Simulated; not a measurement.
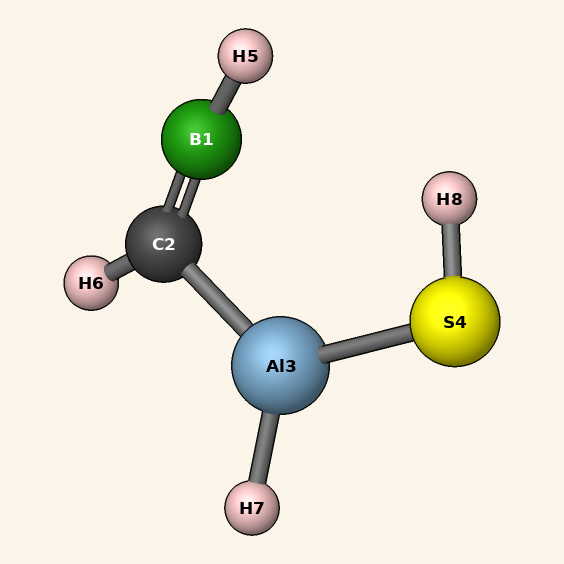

The questions are on Mulliken charges. The computed structure is the end point of a PBE0-D4/def2-TZVP optimisation. No frequency run is at hand to confirm it as a minimum. Level of theory: RKS PBE0-D4/def2-TZVP.

List the Mulliken charges.

```csv
atom,value (e)
B1,−0.16
C2,−0.24
Al3,0.42
S4,−0.35
H5,0.08
H6,0.18
H7,−0.09
H8,0.16
```

Mulliken values depend strongly on the basis set and can even reverse the polarity of a bond.

Cost: the PBE0-D4/def2-TZVP relaxation behind this (8 atoms in its input) took 48 s on 2 threads of Arm Neoverse V1. The host was shared, so the time is rough. The program was a development build.
